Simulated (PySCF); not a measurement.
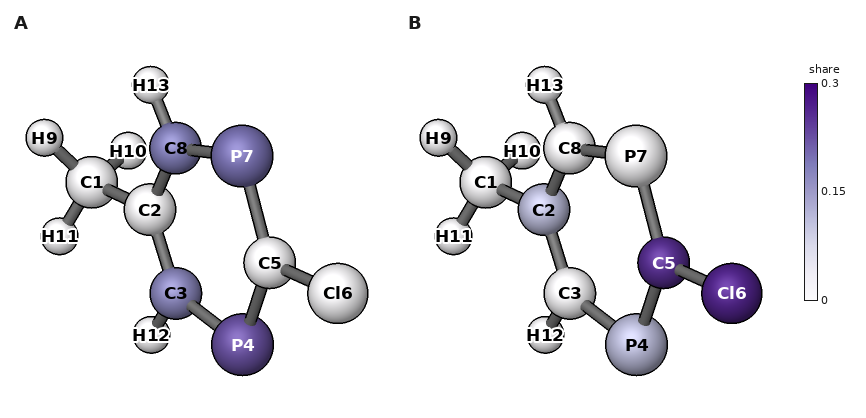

Each panel colours the atoms by their Löwdin share in one orbital (up to four of the largest shares; other atoms are shown as zero). Computed geometry: GFN2-xTB optimisation. No frequency run is at hand to confirm it as a minimum. Method: CAM-B3LYP/def2-SVPD (PySCF 2.14.0).

The panels show the HOMO, LUMO, in some order. Which is which?

A: LUMO, −1.24 eV; P4 0.22, P7 0.20, C8 0.18, C3 0.17
B: HOMO, −8.34 eV; Cl6 0.26, C5 0.26, P4 0.11, C2 0.11

The geometry is semi-empirical. Around P such bond lengths and angles can be off by a tenth of an ångström or more and by several degrees, and values that hang on the shape move with them.

Time and hardware: the TDDFT CAM-B3LYP/def2-SVPD run behind this (13 atoms in its input) needed 37 s on one thread of Arm Neoverse V2, with a peak memory of 0.99 GiB. The host was shared with other jobs.
